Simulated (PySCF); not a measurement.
# NaI (Sodium Iodide): levels of theory compared

We compute a comparison of 5 runs (HF/STO-3G, HF/3-21G, BLYP/def2-TZVP, SVWN5/def2-TZVP, SCS-MP2/def2-TZVP) of NaI (Sodium Iodide). The job is set up through a Python script.

Program for the calculation: PySCF 2.14.0.

4 further runs of the same task are left out: 4 set aside as unsound or not needed.

## 1. The molecule

NaI: 2 atoms, total charge 0, spin state singlet. SMILES: `[Na][I]`. The shape is that of a PBE0-D4/def2-TZVP optimisation.

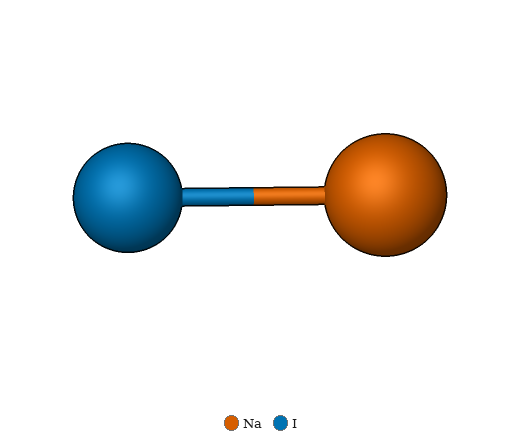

The structure, seen from a chosen angle (sodium orange, iodine blue).

## 2. The energy at HF/STO-3G (run 1)

Input file calc.py:

```python
from pyscf import gto, scf

system = gto.Mole()
system.atom = 'Na -0.000000 0.000000 0.044310; I 0.000000 -0.000000 2.758810'
system.max_memory = 1860
system.verbose = 3
system.basis = 'sto-3g'
system.charge = 0
system.build()

hf = scf.RHF(system)
hf.conv_tol = 1e-10
hf.kernel()
if not hf.converged:
    hf = hf.newton().run(hf.mo_coeff, hf.mo_occ)

energy = hf.e_tot
print(f'total energy: {energy:.8f} hartree')
```

Run with:

```console
OMP_NUM_THREADS=1 python calc.py
```

The log of the run:

```text
converged SCF energy = -7010.62469882859
total energy: -7010.62469883 hartree
```

Run time: 0.7 s. Hardware: 1 thread of Arm Neoverse V1, shared host; peak memory 0.12 GiB.

## 3. The energy at HF/3-21G (run 2)

Input file mol.xyz:

```xyz
2
INa
Na     0.000000     0.000000     0.044310
I      0.000000     0.000000     2.758810
```

Input file calc.py:

```python
from pyscf import gto, scf

mol = gto.Mole()
mol.atom = 'mol.xyz'
mol.spin = 0
mol.max_memory = 1860
mol.charge = 0
mol.basis = '3-21g'
mol.verbose = 3
mol.build()

mf = scf.RHF(mol)
mf.conv_tol = 1e-10
mf.kernel()
if not mf.converged:
    mf = mf.newton().run(mf.mo_coeff, mf.mo_occ)

etot = mf.e_tot
print(f'total energy: {etot:.8f} hartree')
```

Run with:

```console
OMP_NUM_THREADS=1 python calc.py
```

The log of the run:

```text
converged SCF energy = -7048.24478239172
total energy: -7048.24478239 hartree
```

Wall time 0.7 s (1 thread of Arm Neoverse V1, shared host); peak memory 0.12 GiB.

Runs 3 to 4 aren't shown in full; the table further down has their settings and results.

## 4. The energy at SCS-MP2/def2-TZVP (core potential) (run 5)

Input file calc.py:

```python
# Sodium Iodide
from pyscf import gto, scf, mp

system = gto.M(
    atom='''
Na     0.000000     0.000000     0.083734
I      0.000000     0.000000     5.213395
''',
    max_memory=1860,
    unit='bohr',
    verbose=4,
    spin=0,
    basis='def2-tzvp',
    ecp={'I': 'def2-svp'},
)

myscf = scf.RHF(system)
myscf.conv_tol = 1e-10
myscf.kernel()
if not myscf.converged:
    myscf = myscf.newton().run(myscf.mo_coeff, myscf.mo_occ)

pt = mp.MP2(myscf, frozen=5).run()
e_tot = myscf.e_tot + 1.2 * pt.e_corr_os + pt.e_corr_ss / 3
print('E = %.10f Eh' % e_tot)
```

Run with:

```console
OMP_NUM_THREADS=1 python calc.py
```

The log of the run:

```text
PySCF version 2.14.0

[... 60 lines left out ...]
converged SCF energy = -458.599180445901
[... 1 line left out ...]
******** <class 'pyscf.mp.mp2.RMP2'> ********
nocc = 13, nmo = 77
frozen orbitals 5
E(RMP2) = -459.26404902785  E_corr = -0.664868581949518
E(SCS-RMP2) = -459.197170283897  E_corr = -0.597989837995942
E_corr(same-spin) = -0.230598992704014
E_corr(oppo-spin) = -0.434269589245504
E = -459.1971702839 Eh
```

Wall time 1.9 s (1 thread of Arm Neoverse V1, shared host); peak memory 0.19 GiB.

## 5. The series

```tsv
run	level	core potential	integration grid	energy (Eh)	dipole moment (D) of the reference	HOMO energy (eV)	LUMO energy (eV)	wall time
1	HF/STO-3G	–	–	-7010.624699	11.02	-3.97	10.02	0.7 s
2	HF/3-21G	–	–	-7048.244782	10.08	-8.06	-0.55	0.7 s
3	BLYP/def2-TZVP (core potential)	def2-svp	5	-460.019775	8.38	-4.76	-2.47	6.6 s
4	SVWN5/def2-TZVP (core potential)	def2-svp	5	-458.821332	8.58	-5.05	-2.34	4.5 s
5	SCS-MP2/def2-TZVP (core potential)	def2-svp	–	-459.197170	9.56	-8.25	-0.52	1.9 s
```

## 6. Outcome

| quantity | value |
| --- | --- |
| run 5: total energy | -459.19717 Eh |
| run 5: dipole moment (Hartree–Fock density) | 9.56 D |
| run 5: HOMO energy (Hartree–Fock orbitals) | -8.25 eV |
| run 5: LUMO energy (Hartree–Fock orbitals) | -0.52 eV |
| run 5: HOMO–LUMO gap (Hartree–Fock orbitals) | 7.73 eV |
| run 5: correlation energy (5 core orbitals frozen) | -598.0 mEh |

What this shows: Over runs 1, 2, 3, 4 the dipole moment (its size) runs from 8.38 D (BLYP/def2-TZVP) to 11.02 D (HF/STO-3G). The two ends differ in method and basis and core potential. Over runs 1, 2, 3, 4 the HOMO–LUMO gap runs from 2.29 eV (BLYP/def2-TZVP) to 13.99 eV (HF/STO-3G). Totals of different functionals can't be ranked against each other. Some runs of one species differ in core potentials or relativity; totals across that change don't compare. In run 1 the basis is minimal, so the values are rough. In runs 1, 2 relativity is left out where basis or elements ask for it. All runs together took 14 s, the longest 6.6 s.
